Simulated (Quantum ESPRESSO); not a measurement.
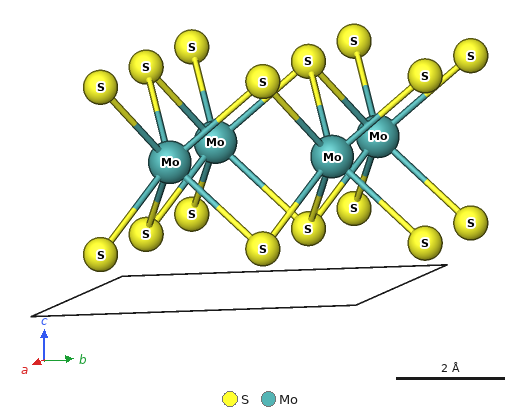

A free-standing layer of MoS2 (a generated structure, set up in Amm2), before the relaxation. The picture is a ball-and-stick view of the 2 × 2 repeat of the cell, outlined in the plane, without the vacuum, seen slightly off an axis.

The run lets the atoms move in a fixed cell.

These are results of Quantum ESPRESSO 7.5, Kohn-Sham DFT of a periodic cell, PBEsol, PseudoDojo 0.4.1 SR PBEsol standard, not measurements.

Input
```
&CONTROL
  calculation = 'relax'
  prefix = 'pwscf'
  outdir = './tmp'
  pseudo_dir = './pseudo'
  tprnfor = .true.
  disk_io = 'low'
  nstep = 40
  forc_conv_thr = 0.0004
  etot_conv_thr = 1d-05
/
&SYSTEM
  ibrav = 0
  nat = 3
  ntyp = 2
  ecutwfc = 80
  nbnd = 20
  occupations = 'smearing'
  smearing = 'gaussian'
  degauss = 0.00146997
/
&ELECTRONS
  conv_thr = 6d-10
  electron_maxstep = 120
  mixing_beta = 0.5
/
&IONS
  ion_dynamics = 'bfgs'
/
ATOMIC_SPECIES
S     32.0600 S.upf
Mo    95.9500 Mo.upf
CELL_PARAMETERS angstrom
   3.2874400000    0.0000000000    0.0000000000
  -1.6437200000    2.6827561754    0.0000000000
   0.0000000000    0.0000000000   21.1300000000
ATOMIC_POSITIONS crystal
S      0.6666666667    0.3333333333    0.4259346900
Mo     0.3333333333    0.6666666667    0.5000000000
S      0.6666666667    0.3333333333    0.5740653100
K_POINTS automatic
10 10 1 0 0 0
```

Run as
```bash
OMP_NUM_THREADS=1 pw.x -in pw.in > pw.out
```

What does the optimiser find from here?

Answer. Over 5 geometry steps the energy falls by 5.0 meV per atom. Largest force component: 0.44 eV/Å at the start, 0.00011 eV/Å at the end. The largest moves relative to the layer's centre, 0.026 Å, are those of S atoms. By element the largest moves are S 0.026 Å, Mo 0.014 Å. The cell doesn't change. Among the contacts that change: Mo–S 2.439 → 2.416 Å. The run took 21 min on 1 thread of Intel(R) Xeon(R) Platinum 8375C CPU @ 2.90GHz (Ice Lake) (shared host), peak memory 0.29 GiB.

Step by step:

```
step  E − E(0), meV/atom  largest force component, eV/Å
   0                0.00                         0.4397
   1               -3.24                         0.2870
   2               -4.82                         0.0999
   3               -4.98                         0.0306
   4               -4.99                         0.0119
   5               -4.99                         0.0001
```
